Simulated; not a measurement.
# IrPt in the L11 ordering: electron–phonon coupling and resistivity

Aim: how strongly do electrons couple to phonons in IrPt in the L11 ordering, and what resistivity does that give?

Main program and level: unnamed code; DFT PBEsol, scalar-relativistic, plane waves, PAW.

The structure was built from a prototype and need not be the compound's stable phase.

## 1. The structure

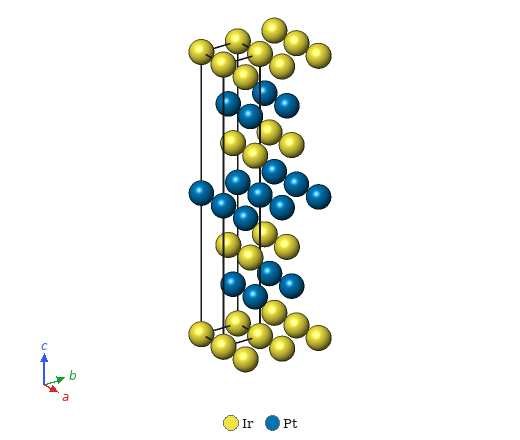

The starting structure, seen slightly off an axis (iridium yellow, platinum blue). 2×2×1 cells are drawn. This picture shows the conventional cell, with its axes. Some periodic images of atoms are drawn too.

## 2. Relaxation

Lattice constant and positions set the bands and the force constants, so the cell is relaxed first.

The input, input.yaml:

```yaml
crystal:
  lattice:
    - [3.88041, 1.94021, 1.94021]
    - [1.94021, 3.88041, 1.94021]
    - [1.94021, 1.94021, 3.88041]
  atoms:
    - { symbol: Ir, position: [0.0, 0.0, 0.0] }
    - { symbol: Pt, position: [0.5, 0.5, 0.5] }
kpoints:
  mp_grid: { grid: [12, 12, 12] }
hamiltonian:
  xc: pbesol
scf:
  occupations: { method: gaussian, width: 0.1 }
output:
  forces: true
  stress: true
  eigenvalues: true
  write_density: true
  write_potential: true
  elf: true
  volumetric_format: npy
relax:
  adjacent_minimum: "off"
  f_tol: 0.005
  max_steps: 80
  cell: { stress_tol: 0.05 }
```

Command:

```bash
$ dft run input.yaml --threads 4 --pin off --max-ram 8192MiB --backend cpu --events-out ev --progress --plain --runs-dir out
```

Numbers of over 12 decimals in the logs are rounded to 6 here.

What it wrote:

```text
basis.fft_grid_basis auto: the FFT boxes are laid along the combinations [[1, -1, 0], [0, 1, 0], [0, -1, 1]] of the cell's own vectors, 2.744, 4.753 and 2.744 Å long. The dense box has 20×32×20 points. Along the cell's own vectors, as sized, it would have 32×32×32, 2.56 times as many. Of the 12 symmetry operations that the crystal satisfies within crystal.symmetry.tolerance (time reversal apart; of a slab, those that [...]
Engine: dft, aarch64-unknown-linux-gnu
Pseudopotentials: kind: paw
Pseudopotential: Ir, paw, valence charge 17, recommended cutoff 420 eV (normal), Ir.paw
Pseudopotential: Pt, paw, valence charge 18, recommended cutoff 420 eV (normal), Pt.paw
Functional definition: PBEsol
  exchange = pbesol_x
  correlation = pbesol_c
Crystal: 2 atoms, lattice volume = 29.215 Å³
Basis set: ecut = 420 eV, 555 PW (Γ), FFT grids on a1−a2, a2, −a2+a3, exchange–correlation on 40×64×40 points (8 copies of the dense FFT grid, shifted against one another)
Bands: 22, of which v1, the nominal top of the filled ones, is band 18 counted from 1 (17 counted from 0)
Symmetry: 12 space group operations
Space group: R-3m (ITA 166), of the structure as read, at distance tolerance 3.1e-5 Å
k-points: 189 of 1728
Non-local potential: Ir, projectors of the file, l = 0: 3, l = 1: 2, l = 2: 2, l = 3: 1
Non-local potential: Pt, projectors of the file, l = 0: 3, l = 1: 2, l = 2: 2, l = 3: 1
PAW form: soft (Blöchl's): semilocal exchange-correlation on the pseudo side does not see the compensation charge
PAW frozen core: Ir, regenerated for the run's functional, and the local potential with it (the file was generated under x = pbe(κ = 0.804, μ = 0.219515), c = pbe(β = 0.066725))
PAW frozen core: Pt, regenerated for the run's functional, and the local potential with it (the file was generated under x = pbe(κ = 0.804, μ = 0.219515), c = pbe(β = 0.066725))
PAW one-centre angular grid: Ir, 590 points (default); XC on 64 Gauss nodes
PAW one-centre angular grid: Pt, 590 points (default); XC on 64 Gauss nodes
Initial density: superposition of atomic densities (neutral atoms: chi_scale 0, normalization atom), corrected by the library's trained network
Initial wavefunctions: pseudopotential atomic-orbital guess
Functional: x = pbesol(κ = 0.804, μ = 0.123457), c = pbesol(β = 0.046)
SCF iter   1: F=—  HF=-24182.688410 eV  |F-HF|=—  |Δ(HF+E_count)|=         —  Δρ=8.31e-3  dr2=1.15e-2  ethr=1.77e-3  ⟨swp⟩=5.0  Hψ=16170  notcnv=0
preconditioner: auto → Kerker (q_TF=auto, 2.812 Å⁻¹)  [metal: Δε(μ)=0.009 eV  Ē_g=9.531 eV  σ=0.100 eV  W_gap=0.05  n_scr=16 (ndim 8)  ℏωp=29.9 eV  f_vac=0.000  D(μ)=2.49/eV (n_scr^D=28)]
SCF iter   2: F=—  HF=-24182.687393 eV  |F-HF|=—  |Δ(HF+E_count)|=   1.02e-3  Δρ=4.13e-3  dr2=3.13e-3  ethr=3.28e-5  ⟨swp⟩=2.1  Hψ=6900  notcnv=0
SCF iter   3: F=—  HF=-24182.686662 eV  |F-HF|=—  |Δ(HF+E_count)|=   7.32e-4  Δρ=5.77e-4  dr2=1.58e-4  ethr=8.94e-6  ⟨swp⟩=2.0  Hψ=5748  notcnv=0
SCF iter   4: F=—  HF=-24182.686640 eV  |F-HF|=—  |Δ(HF+E_count)|=   2.21e-5  Δρ=1.15e-4  dr2=1.24e-5  ethr=4.52e-7  ⟨swp⟩=1.0  Hψ=4140  notcnv=0
SCF iter   5: F=—  HF=-24182.686635 eV  |F-HF|=—  |Δ(HF+E_count)|=   5.32e-6  Δρ=3.11e-5  dr2=1.86e-7  ethr=3.55e-8  ⟨swp⟩=1.1  Hψ=4118  notcnv=0
SCF iter   6: F=-24182.686634 eV  HF=-24182.686634 eV  |F-HF|=1.96e-9  |Δ(HF+E_count)|=   2.67e-8  Δρ=6.43e-6  dr2=7.16e-9  ethr=2.86e-10  ⟨swp⟩=8.7  Hψ=24893  notcnv=0
SCF 1 converged in 6 iterations: F = -24182.686634 eV  dr2 = 7.16e-9
  greatest PAW one-centre occupation: 1.000 electrons in one spin orbital (limit 2), on the Pt atom at site 1 (counted from 0), in its partial waves of l = 0
relax step   1: F+E_penalty+E_count = -24182.68663448 eV  Δ(F+E_penalty+E_count) = +0.000e0 eV  max|allowed force component| = 5.354e-28 eV/Å  Δτ_max = 0.0000 Å  P = -1.772 GPa  Ω = 29.215 Å³  (6 SCF iters, dr2 threshold 1.00e-7 eV, accepted)
Crystal: 2 atoms, lattice volume = 28.751 Å³
Basis set: ecut = 420 eV, 549 PW (Γ), FFT grids on a1−a2, a2, −a2+a3, exchange–correlation on 40×64×40 points (8 copies of the dense FFT grid, shifted against one another)
Initial density: handed on by an earlier stage of this run
Initial wavefunctions: those handed on with the density
iter 1 solved again at ethr=3.30e-5 eV; its pass at ethr=3.10e-3 eV (dr2=1.15e-2 eV) is discarded
SCF iter   1: F=—  HF=-24182.686793 eV  |F-HF|=—  |Δ(HF+E_count)|=         —  Δρ=5.02e-3  dr2=1.15e-2  ethr=3.30e-5  ⟨swp⟩=1.0  Hψ=23659  notcnv=0
preconditioner: auto → Kerker (q_TF=auto, 2.819 Å⁻¹)  [metal: Δε(μ)=0.017 eV  Ē_g=9.690 eV  σ=0.100 eV  W_gap=0.10  n_scr=14 (ndim 8)  ℏωp=30.2 eV  f_vac=0.000  D(μ)=2.37/eV (n_scr^D=28)]
SCF iter   2: F=—  HF=-24182.685868 eV  |F-HF|=—  |Δ(HF+E_count)|=   9.25e-4  Δρ=2.66e-3  dr2=3.66e-3  ethr=3.29e-5  ⟨swp⟩=1.0  Hψ=4158  notcnv=0
SCF iter   3: F=—  HF=-24182.685434 eV  |F-HF|=—  |Δ(HF+E_count)|=   4.34e-4  Δρ=3.88e-4  dr2=1.09e-4  ethr=1.05e-5  ⟨swp⟩=1.0  Hψ=4158  notcnv=0
SCF iter   4: F=—  HF=-24182.685413 eV  |F-HF|=—  |Δ(HF+E_count)|=   2.10e-5  Δρ=8.82e-5  dr2=4.51e-6  ethr=3.13e-7  ⟨swp⟩=1.0  Hψ=4159  notcnv=0
iter 5 did not close the SCF: its close was put off for the readings that it lacked (scf_convergence_deferred on its scf_iter line)
SCF iter   5: F=-24182.685412 eV  HF=-24182.685412 eV  |F-HF|=6.84e-8  |Δ(HF+E_count)|=   1.13e-6  Δρ=1.93e-5  dr2=1.21e-7  ethr=1.29e-8  ⟨swp⟩=1.4  Hψ=4502  notcnv=0
SCF iter   6: F=-24182.685412 eV  HF=-24182.685412 eV  |F-HF|=9.39e-10  |Δ(HF+E_count)|=   4.19e-8  Δρ=4.42e-6  dr2=3.28e-9  ethr=3.46e-10  ⟨swp⟩=5.4  Hψ=23479  notcnv=0
SCF 2 converged in 6 iterations: F = -24182.685412 eV  dr2 = 3.28e-9
relax step   2: F+E_penalty+E_count = -24182.68541209 eV  Δ(F+E_penalty+E_count) = +1.222e-3 eV  max|allowed force component| = 5.469e-28 eV/Å  Δτ_max = 0.0000 Å  P = +3.804 GPa  Ω = 28.751 Å³  energy of the carried Pulay correction = +2.087e-4 eV  (6 SCF iters, dr2 threshold 2.00e-7 eV, rejected (line search))
Crystal: 2 atoms, lattice volume = 29.165 Å³
iter 1 solved again at ethr=2.27e-5 eV; its pass at ethr=3.10e-3 eV (dr2=7.96e-3 eV) is discarded
SCF iter   1: F=—  HF=-24182.692873 eV  |F-HF|=—  |Δ(HF+E_count)|=         —  Δρ=3.45e-3  dr2=8.06e-3  ethr=2.27e-5  ⟨swp⟩=1.1  Hψ=20380  notcnv=0
preconditioner: auto → Kerker (q_TF=auto, 2.812 Å⁻¹)  [metal: Δε(μ)=0.012 eV  Ē_g=9.563 eV  σ=0.100 eV  W_gap=0.07  n_scr=14 (ndim 8)  ℏωp=30.0 eV  f_vac=0.000  D(μ)=2.37/eV (n_scr^D=28)]
SCF iter   2: F=—  HF=-24182.692311 eV  |F-HF|=—  |Δ(HF+E_count)|=   5.62e-4  Δρ=1.83e-3  dr2=2.60e-3  ethr=2.27e-5  ⟨swp⟩=1.0  Hψ=4158  notcnv=0
SCF iter   3: F=—  HF=-24182.692031 eV  |F-HF|=—  |Δ(HF+E_count)|=   2.80e-4  Δρ=2.89e-4  dr2=6.34e-5  ethr=7.43e-6  ⟨swp⟩=1.0  Hψ=4158  notcnv=0
SCF iter   4: F=—  HF=-24182.692013 eV  |F-HF|=—  |Δ(HF+E_count)|=   1.76e-5  Δρ=6.43e-5  dr2=2.62e-6  ethr=1.81e-7  ⟨swp⟩=1.3  Hψ=4661  notcnv=0
SCF iter   5: F=—  HF=-24182.692012 eV  |F-HF|=—  |Δ(HF+E_count)|=   1.72e-6  Δρ=1.66e-5  dr2=8.38e-8  ethr=7.49e-9  ⟨swp⟩=1.7  Hψ=4935  notcnv=0
SCF iter   6: F=—  HF=-24182.692012 eV  |F-HF|=—  |Δ(HF+E_count)|=   1.23e-8  Δρ=3.57e-6  dr2=2.72e-9  ethr=2.39e-10  ⟨swp⟩=2.2  Hψ=6190  notcnv=0
SCF iter   7: F=—  HF=-24182.692012 eV  |F-HF|=—  |Δ(HF+E_count)|=  2.18e-10  Δρ=4.91e-7  dr2=4.01e-11  ethr=7.78e-12  ⟨swp⟩=2.4  Hψ=5821  notcnv=0
SCF iter   8: F=-24182.692012 eV  HF=-24182.692012 eV  |F-HF|=1.09e-11  |Δ(HF+E_count)|=  3.64e-12  Δρ=1.18e-7  dr2=3.19e-12  ethr=1.00e-12  ⟨swp⟩=5.0  Hψ=16837  notcnv=0
SCF 3 converged in 8 iterations: F = -24182.692012 eV  dr2 = 3.19e-12
relax step   3: F+E_penalty+E_count = -24182.69201175 eV  Δ(F+E_penalty+E_count) = -5.377e-3 eV  max|allowed force component| = 3.198e-28 eV/Å  Δτ_max = 0.0000 Å  P = -1.213 GPa  Ω = 29.165 Å³  energy of the carried Pulay correction = +2.905e-5 eV  (8 SCF iters, accepted)
[...]
relax step   4: F+E_penalty+E_count = -24182.69245677 eV  Δ(F+E_penalty+E_count) = -4.450e-4 eV  max|allowed force component| = 2.272e-28 eV/Å  Δτ_max = 0.0000 Å  P = +0.564 GPa  Ω = 29.009 Å³  energy of the carried Pulay correction = +9.349e-5 eV  (6 SCF iters, dr2 threshold 2.00e-7 eV, accepted)
[...]
relax step   5: F+E_penalty+E_count = -24182.69252250 eV  Δ(F+E_penalty+E_count) = -6.573e-5 eV  max|allowed force component| = 1.262e-28 eV/Å  Δτ_max = 0.0000 Å  P = -0.007 GPa  Ω = 29.058 Å³  energy of the carried Pulay correction = +7.287e-5 eV  (6 SCF iters, dr2 threshold 2.00e-7 eV, accepted)
Initial wavefunctions: pseudopotential atomic-orbital guess (no wavefunctions were taken with the density)
iter 1 solved again at ethr=9.19e-9 eV; its pass at ethr=3.10e-3 eV (dr2=3.22e-6 eV) is discarded
SCF iter   1: F=—  HF=-24182.692453 eV  |F-HF|=—  |Δ(HF+E_count)|=         —  Δρ=1.06e-4  dr2=1.05e-7  ethr=9.19e-9  ⟨swp⟩=3.7  Hψ=28728  notcnv=0
preconditioner: auto → Kerker (q_TF=auto, 2.814 Å⁻¹)  [metal: Δε(μ)=0.009 eV  Ē_g=9.596 eV  σ=0.100 eV  W_gap=0.05  n_scr=14 (ndim 8)  ℏωp=30.0 eV  f_vac=0.000  D(μ)=2.41/eV (n_scr^D=28)]
SCF iter   2: F=—  HF=-24182.692452 eV  |F-HF|=—  |Δ(HF+E_count)|=   1.18e-6  Δρ=5.40e-5  dr2=2.54e-8  ethr=3.00e-10  ⟨swp⟩=1.1  Hψ=4247  notcnv=0
SCF iter   3: F=—  HF=-24182.692452 eV  |F-HF|=—  |Δ(HF+E_count)|=   4.16e-7  Δρ=2.00e-6  dr2=1.82e-10  ethr=7.25e-11  ⟨swp⟩=1.3  Hψ=5181  notcnv=0
iter 4 did not close the SCF: its close was put off for the readings that it lacked (scf_convergence_deferred on its scf_iter line)
SCF iter   4: F=-24182.692452 eV  HF=-24182.692452 eV  |F-HF|=1.46e-11  |Δ(HF+E_count)|=  4.00e-10  Δρ=1.57e-7  dr2=2.31e-12  ethr=1.00e-12  ⟨swp⟩=1.8  Hψ=6372  notcnv=0
iter 5 did not close the SCF: its close was put off for the readings that it lacked (scf_convergence_deferred on its scf_iter line)
SCF iter   5: F=-24182.692452 eV  HF=-24182.692452 eV  |F-HF|=3.64e-12  |Δ(HF+E_count)|=  7.28e-12  Δρ=1.99e-8  dr2=5.74e-14  ethr=1.00e-12  ⟨swp⟩=1.0  Hψ=4158  notcnv=0
iter 6 did not close the SCF: its close was put off for the readings that it lacked (scf_convergence_deferred on its scf_iter line)
SCF iter   6: F=-24182.692452 eV  HF=-24182.692452 eV  |F-HF|=3.64e-12  |Δ(HF+E_count)|=  3.64e-12  Δρ=4.49e-9  dr2=4.94e-15  ethr=1.00e-12  ⟨swp⟩=1.0  Hψ=4158  notcnv=0
iter 7 did not close the SCF: its close was put off for the readings that it lacked (scf_convergence_deferred on its scf_iter line)
SCF iter   7: F=-24182.692452 eV  HF=-24182.692452 eV  |F-HF|=0.00e0  |Δ(HF+E_count)|=  3.64e-12  Δρ=9.40e-10  dr2=1.83e-16  ethr=1.00e-12  ⟨swp⟩=1.0  Hψ=4158  notcnv=0
SCF iter   8: F=-24182.692452 eV  HF=-24182.692452 eV  |F-HF|=0.00e0  |Δ(HF+E_count)|=  3.64e-12  Δρ=2.15e-10  dr2=1.89e-17  ethr=1.00e-12  ⟨swp⟩=1.5  Hψ=9521  notcnv=0
SCF 6 converged in 8 iterations: F = -24182.692452 eV  dr2 = 1.89e-17
relax step   6: F+E_penalty+E_count = -24182.69245236 eV  Δ(F+E_penalty+E_count) = +7.014e-5 eV  max|allowed force component| = 2.030e-28 eV/Å  Δτ_max = 0.0000 Å  P = -0.004 GPa  Ω = 29.058 Å³  stress off target by 4.41e-3 GPa  SCF on the basis re-selected at this cell (its energy is not comparable with the rows above)  (8 SCF iters)
basis re-selected at this cell: Δ(F+E_penalty+E_count) = +7.014e-5 eV, ΔP = +0.003 GPa vs the last step (what re-selecting the basis moved, of the pressure what is left beyond the Pulay correction that the steps carried, after the strain that the cell walked since its last selection, with what the two solves' SCF thresholds leave and, on support functions, any second-order correction that the steps lacked; it is no m [...]
SCF converged after 8 iterations
Free energy (F): -24182.692452 eV
Harris-Foulkes:  -24182.692452 eV  (|F-HF|=0.00e0)
Internal energy: -24182.680381 eV  (E = F + TS)
E sigma→0 (E₀):  -24182.686417 eV
Entropy (-TS):   -0.012072 eV (-6.036 meV/atom)
Fermi energy:    24.621923 eV
--- Per-component energies (eV) ---
  E_band       = -212.019469
  E_kinetic    = 1261.672156
  E_local      = -2515.606971  (includes V_loc(G=0)·N_el)
  E_nonlocal   = 278.419335
  E_hartree    = 945.760588
  E_xc         = -527.198417
  E_vxc        = -602.582141  (∫ρ·V_xc dr)
  E_paw        = -18404.966746  (= ΣΔE_a)
  E_vpaw       = -525.443268  (= ΣTr[D̂ρ^β])
  E_aug_tail   = 0.000244  (compensation charges beyond the density's cutoff)
  E_ewald      = -5221.312836
  E_core_change = 0.552266  (= ΣΔE_core)
  E_smearing   = -0.012072  (= −TS)
  E_closure    = -0.000000  (closes the sum)
  Σ components = -24182.692452   (vs F -24182.692452, Δ=0.00e0)
--- Forces (eV/Å), atoms counted from 1 ---
  atom   1  Ir     0.00000000    -0.00000000     0.00000000
  atom   2  Pt    -0.00000000     0.00000000    -0.00000000
  max |Σ_I F_I| component: 4.02e-28 eV/Å
--- Stress (GPa, compression-positive) ---
       -0.003796       0.000619       0.000619
        0.000619      -0.003796       0.000619
        0.000619       0.000619      -0.003796
  P = ⅓ Tr σ = -0.0038 GPa (-0.038 kbar)
--- Band table (eV; the first three rows and the last of 189) ---
  k-point 0: bands = [... 14 lower, 20.8176, 23.1416, 23.1416, 23.9955, 25.1938, 25.1938, 31.3612, 38.1385]
  k-point 1: bands = [... 14 lower, 20.9313, 22.8007, 23.1304, 23.2021, 25.0820, 26.4454, 31.3051, 38.6097]
  k-point 2: bands = [... 14 lower, 21.3206, 21.7464, 22.6491, 23.4327, 24.7853, 28.0632, 31.4124, 39.3333]
  k-point 188: bands = [... 14 lower, 21.5196, 21.5196, 22.6893, 22.6893, 23.8141, 23.8141, 37.9711, 38.3822]
--- Relaxed structure (5 steps of the walk, 4 accepted, 1 SCFs on fresh bases) ---
  F+E_penalty+E_count = -24182.69245236 eV   max|allowed force component| = 2.030e-28 eV/Å   (the final SCF, on the basis selected at the relaxed cell)
  cell:  # Å, volume = 29.0585 Å³
    - [3.854885, 1.908760, 1.908760]
    - [1.908760, 3.854885, 1.908760]
    - [1.908760, 1.908760, 3.854885]
  atoms:
    - { symbol: Ir, position: [0, 0, 0] }
    - { symbol: Pt, position: [0.500000, 0.500000, 0.500000] }
```

The job ended after 18 s (4 threads of Arm Neoverse N1, shared host; peak memory 0.43 GiB).

Relaxation path:

| step | energy less that of the first step (eV) | largest force component (eV/Å) | pressure (GPa) | volume (Å³) |
| --- | --- | --- | --- | --- |
| 1 | 0.0000 | 0.0000 | -1.77 | 29.21 |
| 2 | 0.0012 | 0.0000 | 3.80 | 28.75 |
| 3 | -0.0054 | 0.0000 | -1.21 | 29.17 |
| 4 | -0.0058 | 0.0000 | 0.56 | 29.01 |
| 5 | -0.0059 | 0.0000 | -0.01 | 29.06 |
| 6* | -0.0058 | 0.0000 | 0.00 | 29.06 |

Relaxation steps marked * repeat the geometry before them on a plane-wave basis chosen anew for their cell, so energy and pressure can jump there. Relaxation step 2 was tried and not accepted.

Forces are held to the 12 operations that the run works with; a distortion that breaks them can't arise in this run.

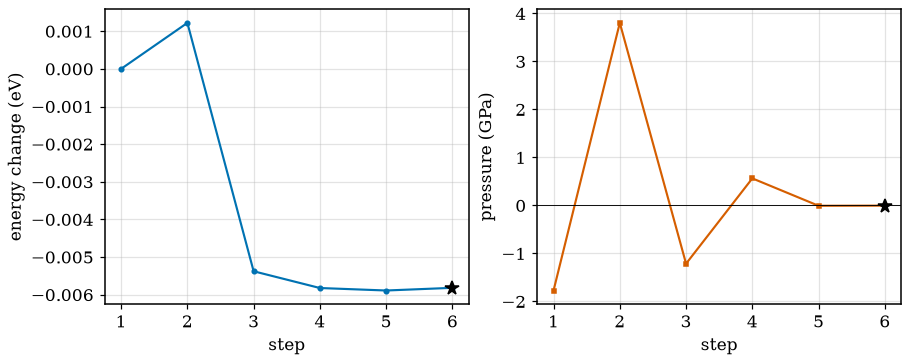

Energy and pressure along the relaxation. Stars mark steps on a basis chosen anew.

| conventional cell, symmetrised | before | after | change |
| --- | --- | --- | --- |
| a (Å) | 2.744 | 2.752 | +0.3 % |
| b (Å) | 2.744 | 2.752 | +0.3 % |
| c (Å) | 13.442 | 13.289 | -1.1 % |
| volume (Å³/atom) | 14.61 | 14.53 | -0.5 % |

Final coordinates:

```xyz
2
Lattice="3.8549 1.9088 1.9088 1.9088 3.8549 1.9088 1.9088 1.9088 3.8549" Properties=species:S:1:pos:R:3 pbc="T T T"
Ir    0.0000    0.0000    0.0000
Pt    3.8362    3.8362    3.8362
```

Numbers from this step:

```yaml
pressure: -0.003796 GPa
volume_per_atom: 14.53 Å³
metallic_on_mesh: yes
gap_on_the_k_mesh: 0 eV
```

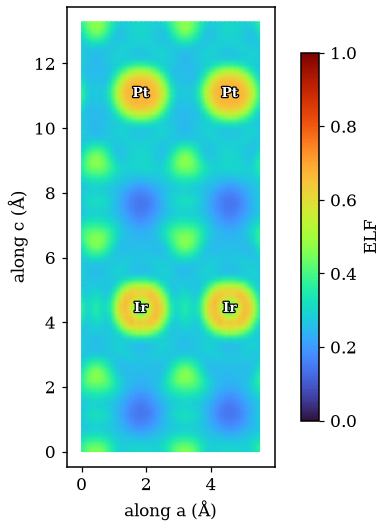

ELF in the ac plane of the conventional cell at fractional y = 0.333, with atoms of Ir and Pt within 0.2 Å of it. It is the smooth field of the valence electrons, not physical close to the nuclei.

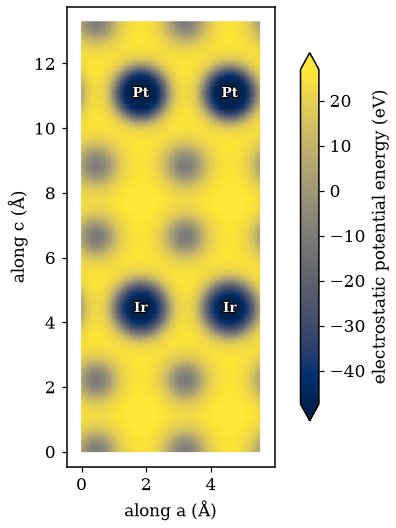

Electrostatic potential energy in the ac plane of the conventional cell at fractional y = 0.333, with atoms of Ir and Pt within 0.2 Å of it. With pseudopotentials it is smooth inside the atoms' cores, unlike the true potential.

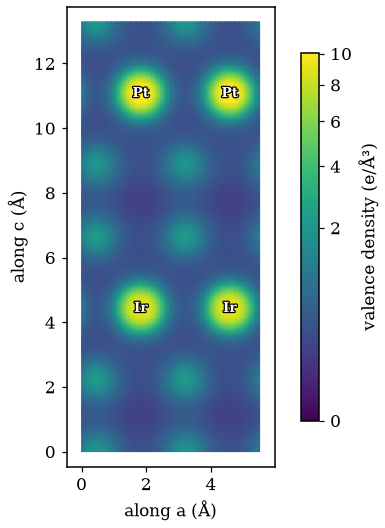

Valence density in the ac plane of the conventional cell at fractional y = 0.333, with atoms of Ir and Pt within 0.2 Å of it. It is the smooth field of the valence electrons, not physical close to the nuclei. The colour scale is stretched toward low values.

The largest force is now zero by symmetry and the largest stress component 0.0038 GPa.

## 3. Relaxing tightly for phonons

No force is left; the cell is relaxed once more with another smearing and tight thresholds.

The input, input.yaml:

```yaml
crystal:
  lattice:
    - [3.8548850752, 1.9087596794, 1.9087596794]
    - [1.9087596794, 3.8548850752, 1.9087596794]
    - [1.9087596794, 1.9087596794, 3.8548850752]
  atoms:
    - { symbol: Ir, position: [0.0, 0.0, 0.0] }
    - { symbol: Pt, position: [0.5, 0.5, 0.5] }
kpoints:
  mp_grid: { grid: [12, 12, 12] }
hamiltonian:
  xc: pbesol
scf:
  occupations: { method: methfessel_paxton, width: 0.2 }
output:
  forces: true
  stress: true
  eigenvalues: true
relax:
  adjacent_minimum: "off"
  f_tol: 0.001
  max_steps: 60
  cell: { stress_tol: 0.01 }
```

What it wrote:

```text
[the first part of the log is left out]
  E_xc         = -527.206536
  E_vxc        = -602.592951  (∫ρ·V_xc dr)
  E_paw        = -18404.964066  (= ΣΔE_a)
  E_vpaw       = -525.440181  (= ΣTr[D̂ρ^β])
  E_aug_tail   = 0.000244  (compensation charges beyond the density's cutoff)
  E_ewald      = -5221.676201
  E_core_change = 0.552266  (= ΣΔE_core)
  E_smearing   = 0.001750  (= −TS)
  E_closure    = 0.000000  (closes the sum)
  Σ components = -24182.685373   (vs F -24182.685373, Δ=0.00e0)
[...]
--- Stress (GPa, compression-positive) ---
        0.000284       0.000144       0.000144
        0.000144       0.000284       0.000144
        0.000144       0.000144       0.000284
  P = ⅓ Tr σ = 0.0003 GPa (0.003 kbar)
--- Band table (eV; the first three rows and the last of 189) ---
[...]
--- Relaxed structure (5 steps of the walk, 4 accepted, 1 SCFs on fresh bases) ---
[...]
cell:  # Å, volume = 29.0522 Å³
    - [3.853723, 1.907286, 1.907286]
    - [1.907286, 3.853723, 1.907286]
    - [1.907286, 1.907286, 3.853723]
  atoms:
    - { symbol: Ir, position: [0, 0, 0] }
    - { symbol: Pt, position: [0.500000, 0.500000, 0.500000] }
```

It took 15 s on 4 threads; peak memory 0.42 GiB; 55 s of CPU time.

Little changed from the start: no atom moved by 0.005 Å and no cell edge by 0.1 %.

This step gave:

* pressure: 2.84e-4 GPa

The largest force is now zero by symmetry and the largest stress component 2.8e-4 GPa, small enough for phonons.

(Continued in part 2 of 4.)

[Logs are printed without paths, hosts, clocks, repeated set-up lines and the standing remarks that a program may print on its own settings, such as how far it seeks lower states.]

[Hosts, paths, dates, database ids (printed as entryN), source tags and the programs' standing remarks are cut or masked in the printed files.]
